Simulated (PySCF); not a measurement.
**C5H4F3O2 (doublet): density, localisation and related maps**

```xyz
14

O    -0.2815    0.4961    2.2671
C    -0.5027    0.1421    1.1392
C     0.3454   -0.8426    0.3813
C     1.5790   -0.1523   -0.2633
C     0.9621   -0.6427   -1.5217
O    -0.1349   -1.2105   -0.9106
C    -1.6366    0.7963    0.3040
F    -1.1446    1.4114   -0.7859
F    -2.5328   -0.1009   -0.1163
F    -2.2914    1.7162    1.0094
H     0.5693   -1.7104    1.0090
H     1.6400    0.9339   -0.1468
H     2.5309   -0.5923    0.0278
H     0.8972   -0.2449   -2.5148
```

Geometry: GFN2-xTB.

Method: PySCF 2.14.0, density-fitted response routines, UKS B3LYP, pcH-1 on C F H O, non-relativistic, mean-field spin-orbit, GIAO.

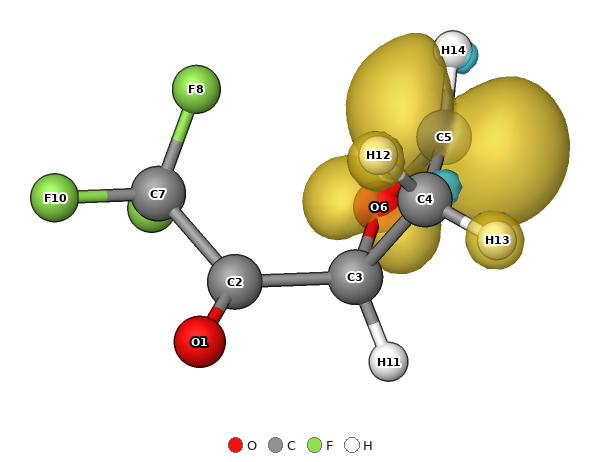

Figure 1. Isosurfaces of the spin density (α minus β) at +0.03 (yellow) and −0.03 e/Å³ (cyan), seen at a tilt.

**Where is the unpaired spin?**

The unpaired spin (1 electron) lies mostly on C5 (about 0.7) and O6 (about 0.2), in electrons by Hirshfeld's partition.

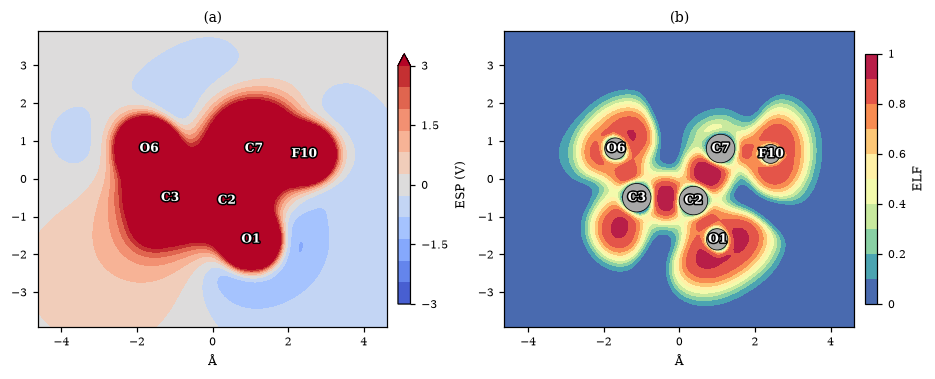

Figure 2. (a) molecular electrostatic potential; (b) electron localisation function on the plane of atoms C2, C7 and F10. Grey discs cover the atomic cores in the ELF map.

**Read the bonding off the picture.**

The section cuts through O, C and F sites. C–O (1.20 Å): the ELF peaks at about 0.85 between the atoms; a multiple bond. C–F (1.33 Å): the ELF peaks at about 0.85 between the atoms, as expected for a shared but strongly polarised pair. C–C (1.50 Å): the ELF peaks at about 0.95 between the atoms, as expected for a shared electron pair. C–C (1.55 Å): the ELF peaks at about 1 between the atoms (a shared electron pair). The ELF also peaks beside O1 and F10, away from the bonds: non-bonding electrons, paired or unpaired. In this plane, outside the dense part of the molecule, the potential is most negative (−1.4 V) near O1.

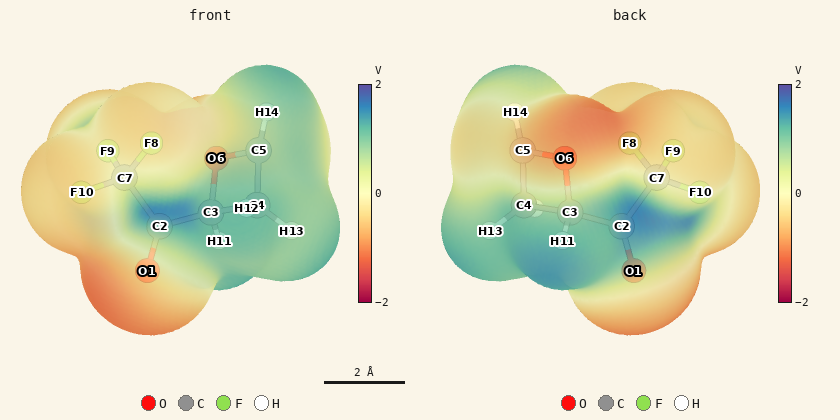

Figure 3. The electrostatic potential painted on the density surface at 0.002 e/bohr³, seen from the front and from behind; the colour scale runs from red (negative) to blue (positive).

**Which sites attract a positive test charge, and which a negative one?**

A positive charge is drawn to the negative regions and a negative charge to the positive ones. The most negative region (about −1.2 V, or −28 kcal/mol for a unit charge) lies over O1 and O6, the most positive (about +1.6 V, or +37 kcal/mol for a unit charge) over C2 and C7.

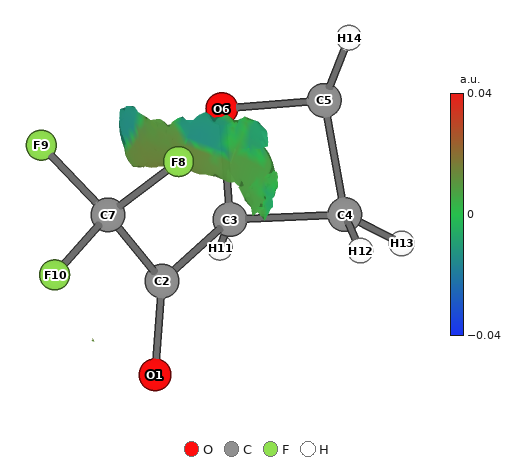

Figure 4. Non-covalent interaction (NCI) plot: the surface where the reduced density gradient is 0.4, for densities under 0.05 a.u., coloured by sign(λ₂)ρ; seen at a tilt.

**Which non-covalent interactions does the plot reveal?**

Between O6 and C3 on one side and F9 and C7 on the other: a weak contact, attractive (blue-green) on one side and crowded (olive to red) on the other; between C5 and O6 on one side and F8 on the other: a weak contact (green).

Timing: the PySCF run behind this (14 atoms in its input) needed 96 s (wall time) on one thread of Arm Neoverse V1, with a peak memory of 1 GiB. The host was shared, so the time is rough.
